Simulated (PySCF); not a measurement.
**SiHg (triplet): the SCF solver's settings**

Aim: find out which solver settings change the answer for SiHg (triplet).

Method: method and basis as typed in the scripts; program: PySCF 2.14.0.

4 further runs of the same task are left out: 1 for a known fault of the program, 3 that didn't finish.

### 1 Starting geometry

SiHg (triplet): 2 atoms, charge 0, spin multiplicity 3.

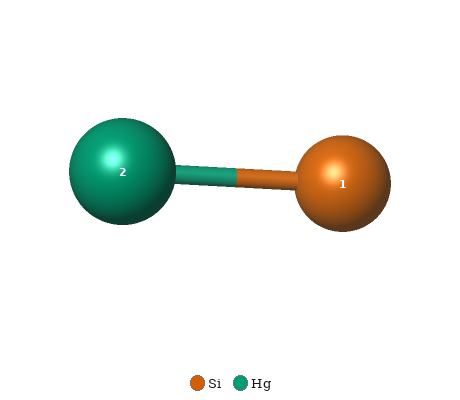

Start geometry, drawn with silicon orange, mercury teal; atoms are numbered from 1 in the order of the file.

### 2 The run that the others are compared with

File input.py:

```python
from pyscf import gto, scf, tdscf

mol = gto.M(
    atom='Si 0 0 0; Hg 0 0 2.365',
    basis='def2-svpd',
    ecp={'Hg': 'def2-svpd'},
    charge=0,
    spin=2,
    verbose=3,
)
mf = scf.UHF(mol)
mf.kernel()
td = tdscf.TDA(mf)
td.nstates = 5
td.kernel()
td.analyze(verbose=3)
mf.dip_moment()
print('orbital energies (hartree):', [e[max(0, n-3):n+3].round(4) for e, n in zip(mf.mo_energy, mol.nelec)])
```

Command:

```console
$ python input.py
```

Its log is not repeated here.

Base result: E(SCF) = -441.289670 Eh, ⟨S²⟩ = 2.049, μ = 2.63 D, excitations 1.62, 1.62, 2.39, 3.76, 3.76 eV.

The bond length is a typed value, not an optimised one. The triplet is typed in the script; nothing here shows that it is the ground state.

### 3 Smearing width 0.005 hartree

Variant 1 changes smearing width: none → 0.005 hartree; step after the SCF: tda → none.

Changes to input.py since step 2:

```diff
@@ -1,2 +1,2 @@
-from pyscf import gto, scf, tdscf
+from pyscf import gto, scf
 
@@ -11,7 +11,4 @@
 mf = scf.UHF(mol)
+mf = scf.addons.smearing_(mf, sigma=0.005, method='fermi')
 mf.kernel()
-td = tdscf.TDA(mf)
-td.nstates = 5
-td.kernel()
-td.analyze(verbose=3)
 mf.dip_moment()
```

Command:

```console
$ python input.py
```

The program printed:

```text
converged SCF energy = -441.118731227725  <S^2> = -3.5527137e-15  2S+1 = 1
Dipole moment(X, Y, Z, Debye):  0.00000, -0.00000,  2.18876
orbital energies (hartree): [array([-0.3462, -0.115 , -0.115 , -0.0037,  0.0929,  0.0929]), array([-0.6532, -0.5574, -0.3462, -0.115 , -0.115 , -0.0037])]
```

It took 0.95 s on 1 thread, shared host.

Outcome: E(SCF) = -441.118731 Eh, ⟨S²⟩ = 0.000, μ = 2.19 D.

Smearing with one chemical potential does not keep the typed spin. The energy is that at the smeared occupations, without the entropy term. Smearing with one chemical potential need not keep the typed spin, and ⟨S²⟩ has no meaning at fractional occupations. Both spins end with the same levels: the smearing has lost the typed open shell.

### 4 Smearing width 0.2 hartree

Variant 2 changes smearing width: none → 0.2 hartree; step after the SCF: tda → none.

Changes to input.py since step 2:

```diff
@@ -1,2 +1,2 @@
-from pyscf import gto, scf, tdscf
+from pyscf import gto, scf
 
@@ -11,7 +11,4 @@
 mf = scf.UHF(mol)
+mf = scf.addons.smearing_(mf, sigma=0.2, method='fermi')
 mf.kernel()
-td = tdscf.TDA(mf)
-td.nstates = 5
-td.kernel()
-td.analyze(verbose=3)
 mf.dip_moment()
```

Command:

```console
$ python input.py
```

The program printed:

```text
converged SCF energy = -439.448285168123  <S^2> = -2.9842795e-13  2S+1 = 1
Dipole moment(X, Y, Z, Debye): -0.00000,  0.00000,  3.16766
orbital energies (hartree): [array([-0.3625, -0.166 , -0.166 , -0.1375, -0.0006, -0.0006]), array([-0.8426, -0.6302, -0.3625, -0.166 , -0.166 , -0.1375])]
```

It took 1.1 s on 1 thread, shared host.

The smearing width (0.2 hartree) was meant as a poor choice, so the numbers below may not describe SiHg (triplet) as the base run means it. Outcome: E(SCF) = -439.448285 Eh, ⟨S²⟩ = 0.000, μ = 3.17 D.

Smearing with one chemical potential does not keep the typed spin. The energy is that at the smeared occupations, without the entropy term. Smearing with one chemical potential need not keep the typed spin, and ⟨S²⟩ has no meaning at fractional occupations. Both spins end with the same levels: the smearing has lost the typed open shell.

### 5 DIIS space 4

Variant 3 changes DIIS space: default → 4.

Changes to input.py since step 2:

```diff
@@ -11,2 +11,3 @@
 mf = scf.UHF(mol)
+mf.diis_space = 4
 mf.kernel()
```

Command:

```console
$ python input.py
```

The program printed:

```text
converged SCF energy = -441.289670349909  <S^2> = 2.0490478  2S+1 = 3.0325223
Excitation energies (eV)
[1.61903822 1.61903822 2.3906844  3.76050035 3.76050035]

** Excitation energies and oscillator strengths **
Excited State   1:      1.61904 eV    765.79 nm  f=0.0029
Excited State   2:      1.61904 eV    765.79 nm  f=0.0029
Excited State   3:      2.39068 eV    518.61 nm  f=0.0062
Excited State   4:      3.76050 eV    329.70 nm  f=0.0036
Excited State   5:      3.76050 eV    329.70 nm  f=0.0036
Dipole moment(X, Y, Z, Debye):  0.00000, -0.00000,  2.62813
orbital energies (hartree): [array([-0.3522, -0.2812, -0.2812,  0.0014,  0.0805,  0.0805]), array([-0.6512, -0.485 , -0.3189,  0.0118,  0.0411,  0.0411])]
```

Run time: 4.3 s. Hardware: 1 thread, shared host.

Outcome: E(SCF) = -441.289670 Eh (no change), ⟨S²⟩ = 2.049, μ = 2.63 D, excitations 1.62, 1.62, 2.39, 3.76, 3.76 eV.

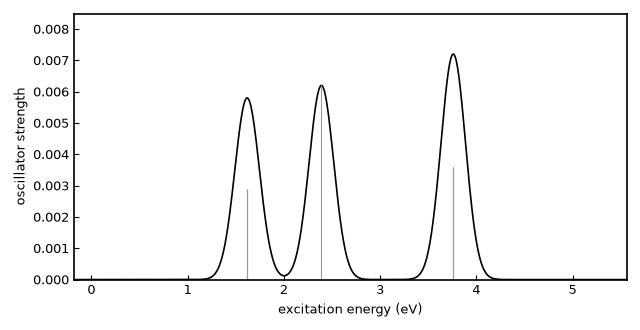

Spectrum from the printed roots. Lines are broadened to a width of 0.30 eV (Gaussian).

### 6 All runs together

```csv
run,E(SCF) (hartree),from base (eV),SCF dipole (D),after the SCF
base,-441.289670,0,2.63,lowest root found 1.62 eV
smearing width 0.005 hartree,-441.118731,not comparable,2.19,n/a
smearing width 0.2 hartree (poor choice),-439.448285,not comparable,3.17,n/a
DIIS space 4,-441.289670,0.0000,2.63,lowest root found 1.62 eV
```

Wall time on 1 thread, shared host, start-up included: base 4.2 s; smearing width 0.005 hartree 0.95 s; smearing width 0.2 hartree (poor choice) 1.1 s; DIIS space 4 4.3 s.

The SCF energy stays the same, to the digits that matter, with DIIS space 4. Rows marked «poor choice» come from settings spoiled on purpose.
